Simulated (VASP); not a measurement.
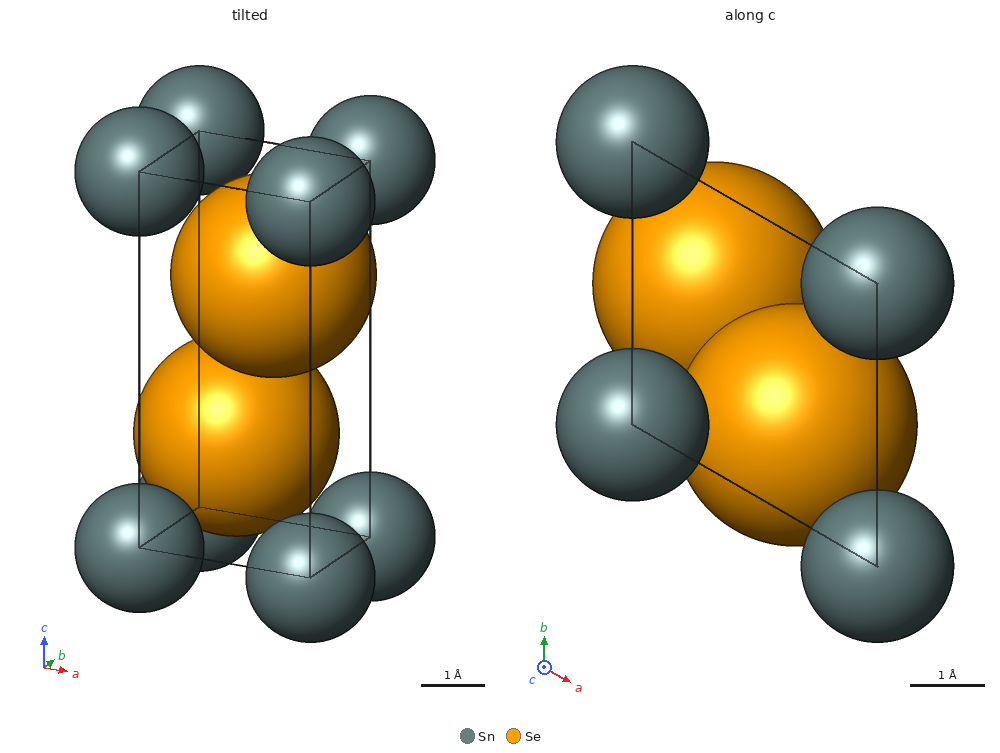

View slightly off an axis and along the c axis, drawn as a space-filling model. One conventional unit cell is framed, with atoms on its boundary repeated.

SnSe2, space group P-3m1 (No. 164), a = 3.83 Å, b = 3.83 Å, c = 6.10 Å, α = 90.00°, β = 90.00°, γ = 120.00°.

Run with VASP 6.6.1, DFT, PBE, plane waves, PAW and these settings: a 520 eV plane-wave basis, 12×12×4 k-mesh, Fermi-Dirac smearing of 0.02 eV.

Question: Classify it as metallic or gapped, with the value.

Answer: A semiconductor at this level, with a gap of 0.51 eV, indirect; the smallest direct gap is 0.98 eV.

Question: Under what pressure is the structure?

Answer: The computed pressure is 3.4 GPa (compressed: it would expand).

The initial geometry was a structure type filled with these elements by a generator (whether the compound takes this form wasn't checked). The cell was then strained or its atoms displaced on purpose. It was run through VASP as a DFT input.

Cost: the PBE single point behind this (3 atoms in its input) took 70 s of wall time on one MPI rank of Intel Xeon Platinum 8488C. Launch command: `mpirun -np 1 vasp_std`. The host was shared with other jobs, which can slow a run.
